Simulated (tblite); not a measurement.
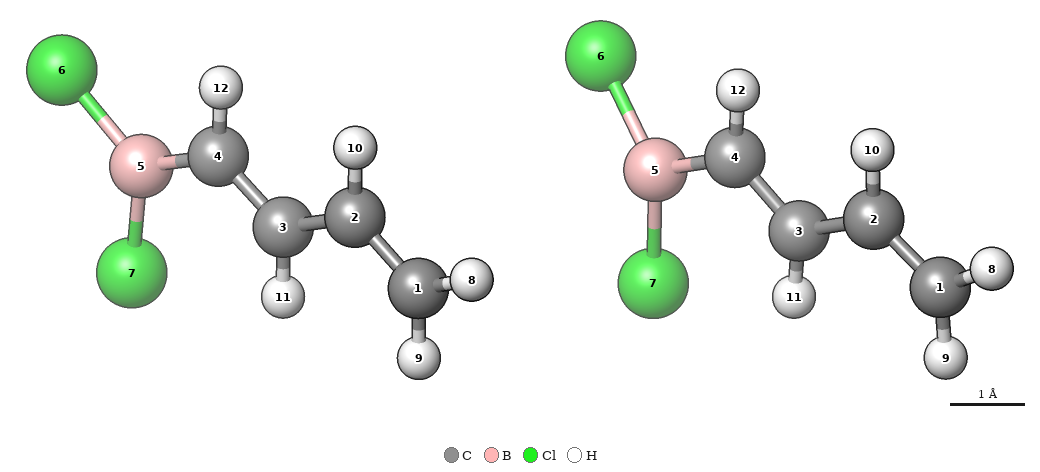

Two geometries of C4H5BCl2, drawn at one scale. One is the start of a relaxation, the other its converged end. A ball-and-stick model, seen from a free direction.

These are results of GFN2-xTB geometry optimisation, gas phase in tblite 0.8.0, not measurements. 

**Which geometry has the lower energy?**

The left one is the relaxed one. The largest move after the best rigid fit is that of Cl6, 0.39 Å. Largest moves by element: Cl 0.39 Å, H 0.18 Å, B 0.17 Å, C 0.15 Å. Near-neighbour distances that change, for instance: B5–Cl6 1.858 → 1.726 Å, B5–Cl7 1.850 → 1.726 Å, C2–C3 1.474 → 1.439 Å, C4–B5 1.573 → 1.539 Å. Bond angles that change, for instance: C2–C1–H8 115.1° → 122.1°, C3–C4–B5 117.8° → 124.6°, C2–C3–C4 117.8° → 124.2°. The energy falls by 52.8 kJ/mol in 62 geometry steps. Cost: 0.3 s on 1 thread of Arm Neoverse V2 (shared host).
